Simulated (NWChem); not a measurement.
**Single-point calculation, with input and output: BNH4**

- system: BNH4, SMILES BN
- method: revPBE/def2-TZVP, RKS, dispersion D3(0) (NWChem 7.3.0)

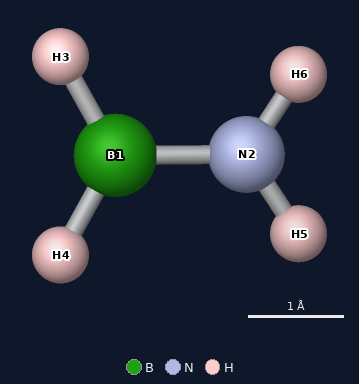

The structure (ball-and-stick view, seen on its broad side; atoms are numbered from 1 in the order of the input). Bond lengths as drawn: B–H 1.20 Å, B–N 1.38 Å and H–N 1.01 Å.

Input file
```
start bh4n
memory stack 880 mb heap 220 mb global 1100 mb
geometry units bohr noautosym nocenter noautoz
   B  -0.25552877 -1.26417009 -0.03388279
   N   0.26282311  1.30018827  0.03490324
   H   0.41343428 -2.56505755  1.69162613
   H  -1.35875088 -2.11284609 -1.81702836
   H  -0.24305657  2.50262100 -1.34762039
   H   1.18104103  2.13922666  1.47203996
end
basis spherical bse
   B library def2-TZVP
   N library def2-TZVP
   H library def2-TZVP
end
dft
   xc revpbe cpbe96
   disp vdw 3
   grid fine
   convergence energy 1e-08
   iterations 100
   mulliken
   print low
end
task dft energy
```

Machine: 1 thread of Intel Xeon (Granite Rapids), 128 GiB of memory available, shared host.

Launched with:
```bash
nwchem bh4n.nw > bh4n.out
```

The program's output
```
Northwest Computational Chemistry Package (NWChem) 7.3.0
             --------------------------------------------------------

           Job information
           ---------------

    nwchem branch   = 7.3.0
    use scalapack   = T
    input           = bh4n.nw
    prefix          = bh4n.
    data base       = ./bh4n.db
    status          = startup
    nproc           =        1

           Memory information
           ------------------

    heap     =     28835836 doubles =      220.0 Mbytes
    stack    =    115343361 doubles =      880.0 Mbytes
    global   =    144179200 doubles =     1100.0 Mbytes (distinct from heap & stack)
    total    =    288358397 doubles =     2200.0 Mbytes
    verify   = yes
    hardfail = no

           Directory information
           ---------------------

  0 permanent = .
  0 scratch   = .

                                NWChem Input Module
                                -------------------

                             Geometry "geometry" -> ""
                             -------------------------

 Output coordinates in a.u. (scale by  1.000000000 to convert to a.u.)

  No.       Tag          Charge          X              Y              Z
 ---- ---------------- ---------- -------------- -------------- --------------
    1 B                    5.0000    -0.25552877    -1.26417009    -0.03388279
    2 N                    7.0000     0.26282311     1.30018827     0.03490324
    3 H                    1.0000     0.41343428    -2.56505755     1.69162613
    4 H                    1.0000    -1.35875088    -2.11284609    -1.81702836
    5 H                    1.0000    -0.24305657     2.50262100    -1.34762039
    6 H                    1.0000     1.18104103     2.13922666     1.47203996

      Atomic Mass
      -----------

      B                 11.009310
      N                 14.003070
      H                  1.007825

 Effective nuclear repulsion energy (a.u.)      32.3160930355

            Nuclear Dipole moment (a.u.)
            ----------------------------
        X                 Y               Z
 ---------------- ---------------- ----------------
     0.5547857800     2.7444114600     0.0739260700

            XYZ format geometry
            -------------------
     6
 geometry
 B                    -0.13522001    -0.66897005    -0.01793000
 N                     0.13908001     0.68803005     0.01847000
 H                     0.21878001    -1.35737010     0.89517006
 H                    -0.71902005    -1.11807008    -0.96153007
 H                    -0.12862001     1.32433010    -0.71313005
 H                     0.62498004     1.13203008     0.77897006

 ==============================================================================
                                internuclear distances
 ------------------------------------------------------------------------------
       center one      |      center two      | atomic units |       a.u.
 ------------------------------------------------------------------------------
    2 N                |   1 B                |     2.61713  |     2.61713
    3 H                |   1 B                |     2.26212  |     2.26212
    4 H                |   1 B                |     2.26207  |     2.26207
    5 H                |   2 N                |     1.90082  |     1.90082
    6 H                |   2 N                |     1.90065  |     1.90065
 ------------------------------------------------------------------------------
                         number of included internuclear distances:          5
 ==============================================================================

 ==============================================================================
                                 internuclear angles
 ------------------------------------------------------------------------------
        center 1       |       center 2       |       center 3       |  degrees
 ------------------------------------------------------------------------------
    2 N                |   1 B                |   3 H                |   119.00
    2 N                |   1 B                |   4 H                |   119.01
    3 H                |   1 B                |   4 H                |   121.99
    1 B                |   2 N                |   5 H                |   123.23
    1 B                |   2 N                |   6 H                |   123.24
    5 H                |   2 N                |   6 H                |   113.53
 ------------------------------------------------------------------------------
                            number of included internuclear angles:          6
 ==============================================================================

                      Basis "ao basis" -> "" (spherical)
                      -----
  [basis functions not shown]

 Summary of "ao basis" -> "" (spherical)
 ------------------------------------------------------------------------------
       Tag                 Description            Shells   Functions and Types
 ---------------- ------------------------------  ------  ---------------------
 B                         def2-TZVP                11       31   5s3p2d1f
 N                         def2-TZVP                11       31   5s3p2d1f
 H                         def2-TZVP                 4        6   3s1p

  pbe96 is a nonlocal functional; adding pw91lda local functional.

                                 NWChem DFT Module
                                 -----------------

  Caching 1-el integrals
   Time after variat. SCF:      0.3

     ---------------------------------------------
      Total Density - Mulliken Population Analysis
     ---------------------------------------------

    Atom       Charge   Shell Charges
 -----------   ------   -------------------------------------------------------
    1 B    5     4.91   0.92  1.06  0.58  0.54  0.07  0.84  0.67  0.13  0.05  0.04  0.01
    2 N    7     7.69   0.82  1.16  0.58  0.76  0.14  1.63  1.84  0.75  0.00  0.01  0.00
    3 H    1     1.02   0.25  0.53  0.23  0.01
    4 H    1     1.02   0.25  0.53  0.23  0.01
    5 H    1     0.68   0.22  0.34  0.08  0.03
    6 H    1     0.68   0.22  0.34  0.08  0.03
   Time prior to 1st pass:      0.3

           Memory utilization after 1st SCF pass:
           Heap Space remaining (MW):        0.00                  88
          Stack Space remaining (MW):      115.34           115342732

   convergence    iter        energy       DeltaE   RMS-Dens  Diis-err    time
 ---------------- ----- ----------------- --------- --------- ---------  ------
 d= 0,ls=0.0,diis     1    -82.0122496781 -1.14D+02  5.82D-03  3.57D-01     1.6
 d= 0,ls=0.0,diis     2    -81.9984835344  1.38D-02  3.81D-03  4.15D-01     2.6
 d= 0,ls=0.0,diis     3    -82.0324922093 -3.40D-02  1.39D-03  1.11D-01     3.7
 d= 0,ls=0.0,diis     4    -82.0446913590 -1.22D-02  2.85D-04  8.11D-04     4.8
 d= 0,ls=0.0,diis     5    -82.0447751708 -8.38D-05  8.62D-05  9.82D-05     5.9
  Resetting Diis
 d= 0,ls=0.0,diis     6    -82.0447901656 -1.50D-05  1.50D-05  3.85D-06     7.1
 d= 0,ls=0.0,diis     7    -82.0447907619 -5.96D-07  1.42D-06  1.51D-08     8.3
 d= 0,ls=0.0,diis     8    -82.0447907575  4.33D-09  9.55D-07  5.50D-08     9.7

         Total DFT energy =      -82.044790757541
      One electron energy =     -173.493148984906
           Coulomb energy =       71.591459109260
    Exchange-Corr. energy =      -12.457267640319
 Nuclear repulsion energy =       32.316093035498

    Dispersion correction =       -0.001926277074

 Numeric. integr. density =       15.999999762831

     Total iterative time =      9.5s

     ---------------------------------------------
      Total Density - Mulliken Population Analysis
     ---------------------------------------------

    Atom       Charge   Shell Charges
 -----------   ------   -------------------------------------------------------
    1 B    5     5.03   0.92  1.05  0.53  0.44  0.08  1.04  0.69  0.18  0.05  0.04  0.01
    2 N    7     7.39   0.82  1.15  0.56  0.75  0.13  1.59  1.62  0.76  0.00  0.02  0.00
    3 H    1     1.01   0.27  0.53  0.21  0.01
    4 H    1     1.01   0.27  0.53  0.21  0.01
    5 H    1     0.77   0.28  0.39  0.07  0.04
    6 H    1     0.77   0.28  0.39  0.07  0.04

     -------------------------------------------
      Total Density - Lowdin Population Analysis
     -------------------------------------------

    Atom       Charge   Shell Charges
 -----------   ------   -------------------------------------------------------
    1 B    5     5.48   0.95  1.00  0.36  0.32  0.16  0.89  0.97  0.34  0.08  0.31  0.10
    2 N    7     6.95   0.89  1.06  0.42  0.42  0.21  1.39  1.58  0.87  0.00  0.10  0.01
    3 H    1     0.96   0.25  0.44  0.24  0.03
    4 H    1     0.96   0.25  0.44  0.24  0.03
    5 H    1     0.83   0.26  0.34  0.12  0.11
    6 H    1     0.83   0.26  0.34  0.12  0.11

 Task  times  cpu:        9.7s     wall:        9.7s
 Total times  cpu:        9.7s     wall:        9.7s
```

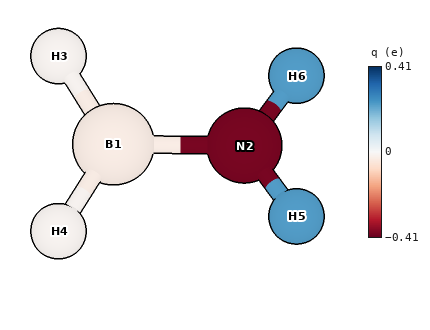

Mulliken charges, as the colour of each atom (ball-and-stick view, seen at a tilt; atoms are numbered from 1 in the order of the input). By element: B −0.03, N −0.39 and H −0.01 to +0.23 e.

Results in brief

| quantity | value |
| --- | --- |
| outcome | converged |
| total energy | −82.044791 hartree |
| dispersion energy | −0.001926 hartree |
| wall time | 11 s |
| peak memory | 0.12 GiB |
